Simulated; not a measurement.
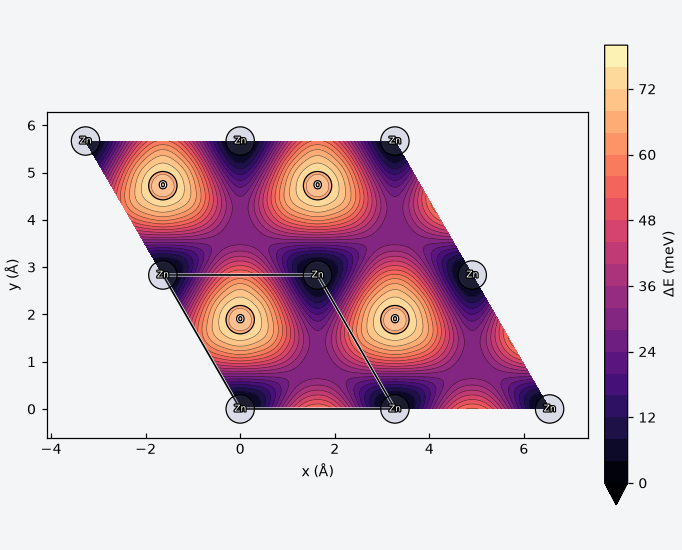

N on a two-dimensional sheet of ZnO of the honeycomb type (8 atoms of substrate and one adsorbate in a 2 × 2 cell). N is moved over the surface cell; relaxed at each place: the height of the adsorbate's atoms; substrate rigid; the origin of the map has the adsorbate above Zn1. Places are given modulo a cell vector. The map is drawn in real space over the plane of the surface. The scan uses a 6 × 6 grid; 10 points were computed and 26 follow by symmetry. Places are given in fractions of the 1 × 1 surface cell. All energies are given in meV relative to the lowest grid point. The calculation used DFT PBE+D3(BJ), scalar-relativistic, plane waves, PAW. Settings: cutoff 420 eV, k-mesh 6×6×1, gaussian smearing 0.05 eV, spin-polarised.

Drawn: filled contours, labelled circles for the atoms of the top layer, the outline of one cell of the 2 × 2 shown. Between grid points the surface is interpolated.

The lowest grid point is at the top site over a surface Zn atom, (0/6, 0/6) of the cell vectors. The highest grid point, the top site over a surface O atom, (2/6, 4/6) of the cell vectors, lies 77 meV above the lowest. At the lowest point the adsorbate has 1 Zn at 2.32 Å as nearest neighbours, at the highest 1 O at 2.71 Å. Its relaxed height above the top atom is 2.32 Å at the lowest and 2.71 Å at the highest point.

N is replaced by Si; all else is set up alike.

Q: What will the new map look like?

A: The minimum (interpolated where it lies between grid points) moves from the top site over a surface Zn atom, (0/6, 0/6) of the cell vectors to the top site over a surface O atom, (2/6, 4/6) of the cell vectors. The highest place moves from the top site over a surface O atom, (2/6, 4/6) of the cell vectors to the top site over a surface Zn atom, (0/6, 0/6) of the cell vectors. The span from the lowest to the highest grid point grows from 77 to 1014 meV. In the new map: at the lowest point the adsorbate has 1 O at 1.97 Å as nearest neighbours, at the highest 1 Zn at 2.69 Å. Its relaxed height above the top atom is 1.97 Å at the lowest and 2.69 Å at the highest point.

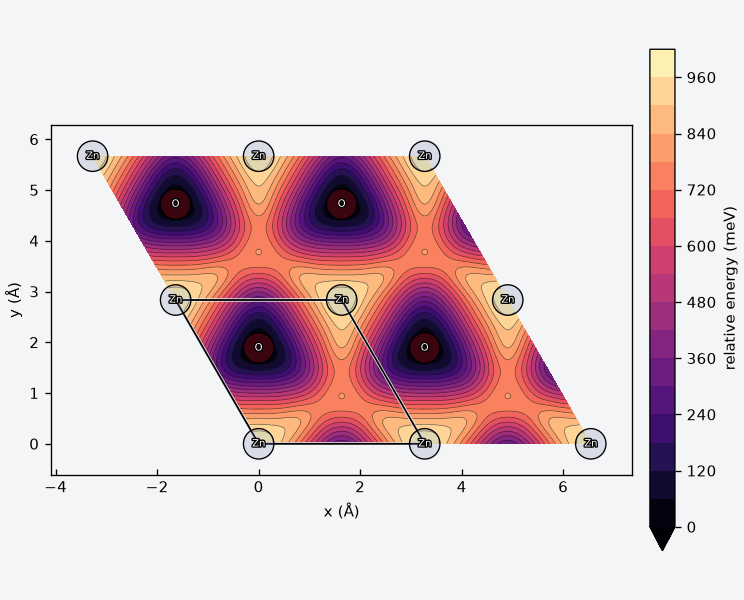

The map after the change, on a colour scale of its own. The picture shows filled contours, labelled circles for the atoms of the top layer, the outline of one cell of the 2 × 2 shown. Between grid points the surface is interpolated.

PAW datasets: the set soft_1.

Cost: of two timed runs behind this (inputs of 9 atoms), the shorter took 14 min of wall time and the longer 16 min, on 4 threads of Arm Neoverse V1. Launch command: `dft run input.yaml --threads 4 --pin off --max-ram 12288MiB --backend cpu --events-out ev --progress --plain --runs-dir out`. The hosts were shared with other jobs. The program was a development build.
